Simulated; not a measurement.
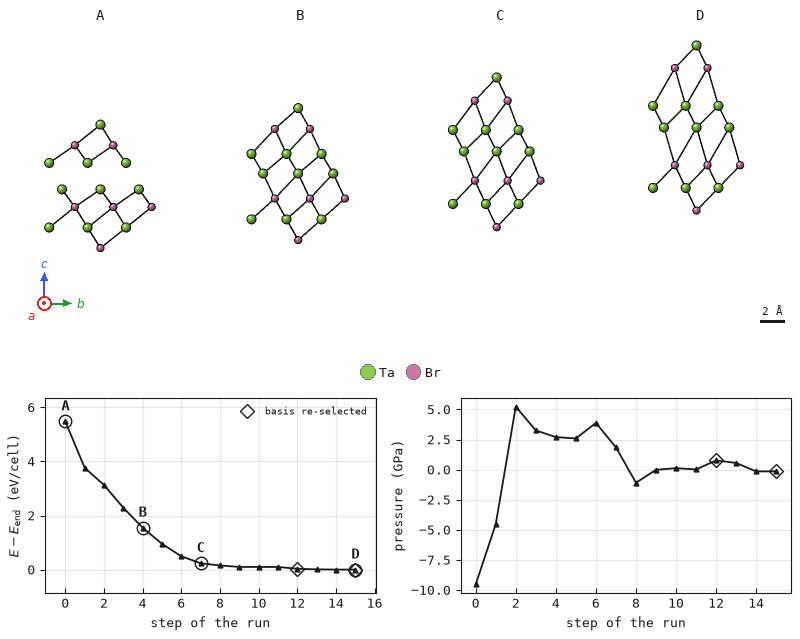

Frames of a relaxation of solid Ta3Br2 (built on the tetradymite_166 type) (coarse preliminary run), marked on the history of the run. The picture is a ball-and-stick view of the atoms within 5.8 Å of the atom that moves most (axes of the conventional cell (3 times the calculation's cell)), seen along the a axis. Lengths and directions refer to the drawn axes.

Case: anti-tetradymite type (R-3m, No. 166).

These are results of DFT PBE, scalar-relativistic, plane waves, PAW, not measurements.

Input
```yaml
crystal:
  lattice:
    - [1.9043212297, 1.0994603746, 8.8274948772]
    - [-1.9043212297, 1.0994603746, 8.8274948772]
    - [0.0, -2.1989207491, 8.8274948772]
  atoms:
    - { symbol: Ta, position: [0.0, 0.0, 0.0] }
    - { symbol: Ta, position: [0.2095, 0.2095, 0.2095] }
    - { symbol: Ta, position: [0.7905, 0.7905, 0.7905] }
    - { symbol: Br, position: [0.4, 0.4, 0.4] }
    - { symbol: Br, position: [0.6, 0.6, 0.6] }
basis:
  ecutwfc: 420
kpoints:
  mp_grid: { grid: [6, 6, 6] }
hamiltonian:
  xc: pbe
scf:
  occupations: { method: gaussian, width: 0.1 }
  lower_state_search: "off"
output:
  forces: true
  stress: true
  eigenvalues: true
relax:
  adjacent_minimum: "off"
  f_tol: 0.04
  max_steps: 70
  cell: { stress_tol: 0.4 }
```

Launched with:
```bash
dft run input.yaml --threads 1 --pin off --max-ram 2560MiB --backend cpu --events-out ev --progress --plain --runs-dir out
```

Q: Describe the path.

A: The largest moves relative to the cell, 0.64 Å, are those of Ta2 and Ta3. Ta3 goes along +c. By element the largest moves are Ta 0.64 Å, Br 0.50 Å. The drawn cell changes at constant volume: a = b 3.809 → 3.236 Å (−15.0 %), c 26.482 → 36.691 Å (+38.5 %). Some distances before and after: Ta2–Br5 2.670 → 3.739 Å, Ta1–Ta1 3.809 → 3.236 Å, Br4–Br4 3.809 → 3.236 Å, Ta2–Ta3 3.159 → 2.638 Å. Among the angles between lasting bonds that change: Br4–Ta1–Br4 85.0° → 73.7°, Ta1–Br4–Ta1 85.0° → 73.7°, Br4–Ta1–Br5 95.0° → 106.3°. The space group stays R-3m (No. 166). Over 13 accepted moves (15 points after the start) the energy falls by 5.477 eV per cell of the calculation. Largest force component: 3.4 eV/Å at the start, 0.011 eV/Å at the end. Pressure: −9.53 GPa at the start and −0.14 GPa at the end. The SCF was repeated twice at an unchanged geometry on a basis and grid sized afresh for the cell, which shifted the energy by 66.1 meV per cell of the calculation at most. The run took 2.4 min on 1 thread of Intel(R) Xeon(R) Platinum 8259CL CPU @ 2.50GHz (Skylake/Cascade Lake), with other jobs on the host, peak memory 0.49 GiB. Energy changes below include the shifts from bases selected anew. From step 0 to 4: Ta atoms move most (0.38 Å), volume −10.2 %, energy −3.927 eV per cell of the calculation. From step 4 to 7: Ta atoms move most (0.04 Å), energy −1.314 eV per cell of the calculation. From step 7 to 15: Br atoms move most (0.30 Å), volume +11.5 %, energy −0.235 eV per cell of the calculation.

Limits of the set-up: without a dispersion correction the spacing of layers or molecules that only dispersion holds together is unreliable.
